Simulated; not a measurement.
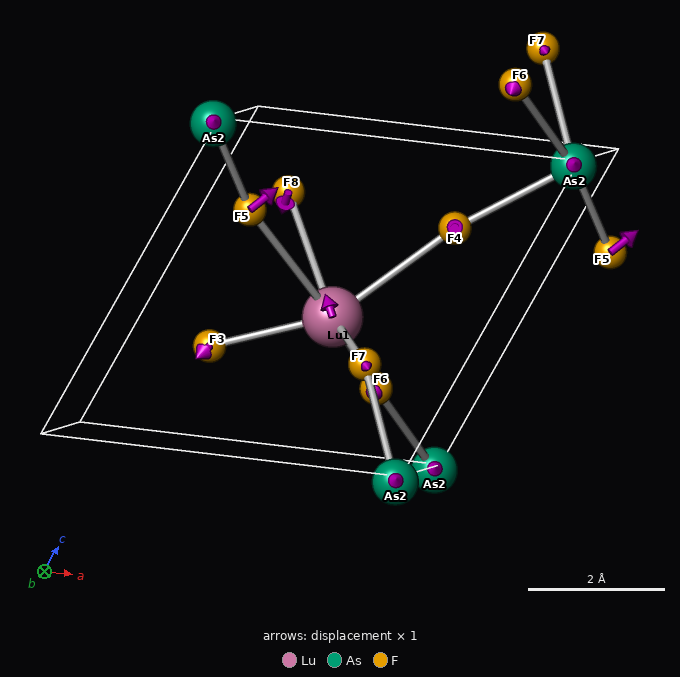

A relaxation of a crystal of LuAsF₆ (built on the MgZrF6-225 type type). The starting structure is drawn; purple arrows show the displacements (the part carried along by the change of the cell is left out), at their true length.

Style: ball-and-stick. Shown: the cell of the calculation, reduced to other axes, from a free direction. Lengths and directions refer to the drawn axes.

Case: shaken.

These are results of DFT, PBEsol, plane waves, PAW, not measurements.

Input
```yaml
crystal:
  lattice:
    - [-0.0397776712, 4.1835356606, 4.1610885801]
    - [4.185134403, -0.0488783686, 4.1701892775]
    - [4.1540731057, 4.1615750607, -0.0178170713]
  atoms:
    - { symbol: Lu, position: [0.4858536051, 0.4255641203, 0.5467310544] }
    - { symbol: As, position: [0.0485799959, -0.0209735426, -0.0111228532] }
    - { symbol: F, position: [0.7105582597, 0.2850817435, 0.2503507799] }
    - { symbol: F, position: [0.248506248, 0.7438016032, 0.7542242938] }
    - { symbol: F, position: [0.2640223607, 0.7257351919, 0.1927826478] }
    - { symbol: F, position: [0.7867231568, 0.2137024018, 0.7397016427] }
    - { symbol: F, position: [0.2067808061, 0.3103918294, 0.7232707432] }
    - { symbol: F, position: [0.721411605, 0.7692775259, 0.2282912659] }
kpoints:
  mp_grid: { grid: [4, 4, 4] }
hamiltonian:
  xc: pbesol
scf:
  occupations: { method: fermi_dirac, width: 0.05 }
relax:
  f_tol: 0.01
  cell: {}
  max_steps: 120
```

Launched with:
```bash
dft run input.yaml --threads 4 --pin off --max-ram 4608MiB --backend cpu --events-out ev --progress --plain --runs-dir out
```

Q: Atoms of which element are displaced furthest, and by how much?

A: Fluorine: up to 0.57 Å, against 0.38 Å for lutetium.

Q: What happened in the run?

A: The atom that moves furthest relative to the cell is F5 (0.57 Å along [2 −1 3]). Largest moves by element: F 0.57 Å, Lu 0.38 Å, As 0.27 Å. Cell: a 5.880 → 5.866 Å (−0.2 %), b 5.901 → 5.800 Å (−1.7 %), c 5.908 → 5.800 Å (−1.8 %), α 60.9° → 60.0°, β 60.5° → 60.4°. Volume −4.4 %. Some distances before and after: Lu1–F7 1.719 → 2.129 Å, As2–F3 2.409 → 2.047 Å, Lu1–F5 2.447 → 2.130 Å, As2–F5 1.784 → 2.048 Å. Bond angles that change, for instance: F7–Lu1–F8 154.5° → 180.0°, F6–Lu1–F7 114.7° → 90.1°, F3–Lu1–F4 156.8° → 180.0°. Within 0.06 Å the space group is P1 at the start and R-3 at the end; at a tighter tolerance it can be lower. The energy falls by 2.942 eV per cell of the calculation in 14 accepted moves (18 points after the start). Largest force component: 12 eV/Å at the start, 0.0059 eV/Å at the end. The pressure goes from 7.55 to 0.02 GPa. The line search rejected the trial step at point 11 of the run, counted from 0. At 3 points the geometry stayed and the basis and grid were re-selected for the new cell (energy shift of 12.1 meV per cell of the calculation at most each time). The run took 61 s on 4 threads of Intel(R) Xeon(R) 6975P-C (Granite Rapids) (shared host), peak memory 0.67 GiB.
